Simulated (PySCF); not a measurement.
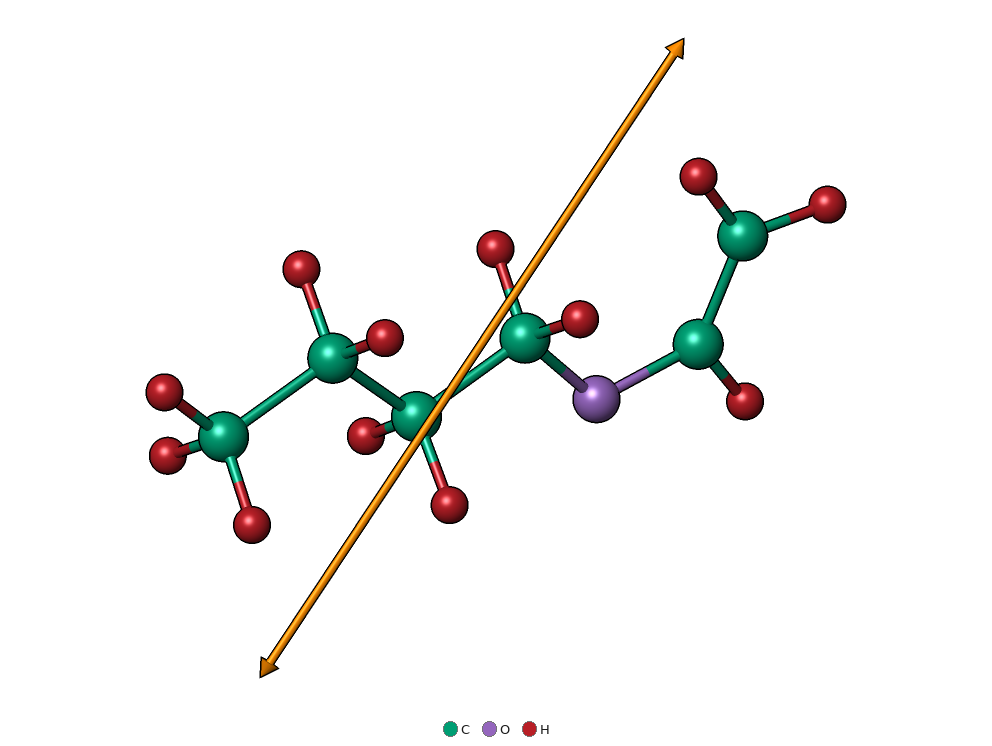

The double arrow shows the direction of the transition dipole to excited singlet state 2 (its length means nothing). The geometry was computed by an optimisation with PBE0-D3(BJ)/def2-SVP. No frequency run is at hand to confirm it as a minimum. Level of theory: TDDFT HF/def2-SVPD, vertical, gas phase, core orbitals frozen in the response (PySCF 2.14.0).

Question. Give its energy, strength and character.

Answer. 7.49 eV (166 nm), oscillator strength 0.39, mainly HOMO → LUMO+6 (weight 0.90); transition dipole 3.70 D.

Run time: the TDDFT HF/def2-SVPD run behind this (19 atoms in its input) needed 51 s (wall time) on one thread (processor not recorded).
